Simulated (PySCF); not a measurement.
# Single-point calculation of MoCl2O

MoCl2O, multiplicity 3, computed with ROHF/sbkjc (PySCF 2.14.0).

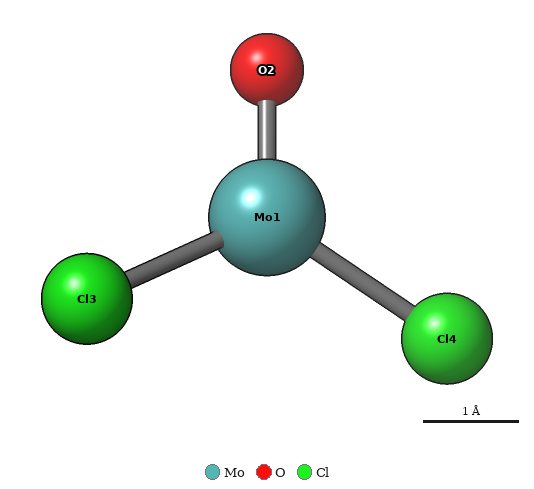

Figure 1. The input geometry (ball-and-stick view, seen at a tilt; atoms are numbered from 1 in the order of the input). Sticks mark near contacts. Bond lengths as drawn: Cl–Mo 2.29 Å and Mo–O 1.67 Å.

Input file:
```python
from pyscf import gto, scf

mol = gto.M(
    atom='Mo -0.1456 -0.2521 0; O -0.9793 -1.6962 0; Cl 2.1424 -0.2491 0; Cl -1.287 1.7309 0',
    basis='sbkjc',
    ecp={'Mo': 'sbkjc', 'O': 'sbkjc', 'Cl': 'sbkjc'},
    charge=0,
    spin=2,
    cart=True,
    verbose=3,
)
mf = scf.ROHF(mol)
mf.kernel()
mf.dip_moment()
print('orbital energies (hartree):', mf.mo_energy[..., max(0, mol.nelec[1]-3):mol.nelec[0]+3].round(4))
```

Machine: 1 CPU thread, shared host.

Launched with:
```bash
OMP_NUM_THREADS=1 python input.py
```

What the program printed:
```
converged SCF energy = -112.382222224497
Dipole moment(X, Y, Z, Debye):  0.14204,  0.24577,  0.00000
orbital energies (hartree): [-0.4956 -0.495  -0.477  -0.2532 -0.1846 -0.0426  0.0206  0.0521]
```

Results in brief:

| quantity | value |
| --- | --- |
| outcome | converged |
| SCF energy | −112.382222 hartree |
| dipole moment | 0.28 D |
| wall time | 1.9 s |

Hardware: one thread of Arm Neoverse N1. The machine was shared with other jobs.
